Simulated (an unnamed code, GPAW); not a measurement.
# Polarising 1T-CaCl2 bilayer, AA with a field along the normal

The dipole of the cell at several fields, atoms fixed. What does the strongest field give, and what length does the slope stand for?

Set-up. GPAW 26.7.0, plane waves (400 eV), PAW setups, PBE, 9×9 mesh, a dipole layer in the vacuum; geometry relaxed without an applied field with the unnamed code. The cell's area is 14.37 Å², and e/ε0 = 180.95 V Å.

What came out, but for one run:

| field (V/Å) | dipole (e Å) |
| --- | --- |
| −0.2 | −0.1134 |
| −0.1 | −0.0567 |
| −0.05 | −0.0284 |
| 0.05 | 0.0283 |
| 0.1 | 0.0567 |
| 0.2 | 0.1134 |
| 0.3 | ? |

To predict: What is the dipole at 0.3 V/Å?

Worked answer. A line through the 6 points has the slope α = 0.567 e Å per V/Å and the intercept p₀ = −0.0000 e Å (r.m.s. residual 2.4e−05). At 0.3 V/Å it gives p = −0.0000 + 0.567 × 0.3 = 0.1701 e Å; the run gives 0.1701 e Å, so the response stays linear to 0.0 % of the induced part. Dividing by ε0 and the area: α/(ε0 A) = 0.567 × 180.95 / 14.37 = 7.14 Å, against 8.59 Å between the outer nuclei. For a gapped layer this length is t(1 − 1/ε), so it fixes ε only once a thickness t is chosen.

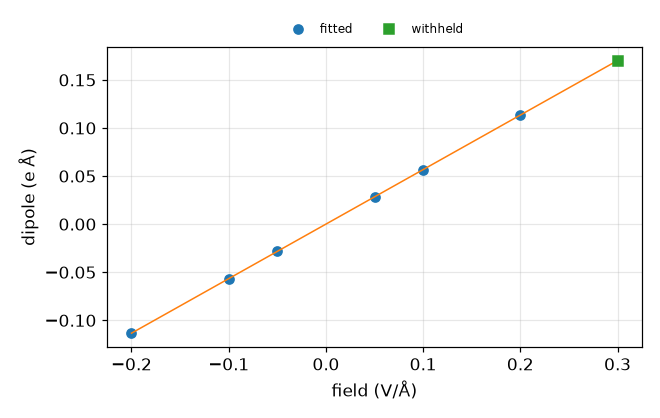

The line and the withheld run.

**Limits.** This is the electronic response alone; ions that move would add to it in polar layers. No run was spin-polarised, so magnetic states weren't tested.

Measured cost (CaCl2, 6 atoms), on shared hosts:

| program | run | level | k-mesh | cutoff | hardware | runs | wall time |
| --- | --- | --- | --- | --- | --- | --- | --- |
| unnamed code | cell relaxation | PBE+D3(BJ) | 9×9×1 | 420 eV | 4 threads of Intel Xeon 6975P-C (Granite Rapids) | 1 | 17 s |
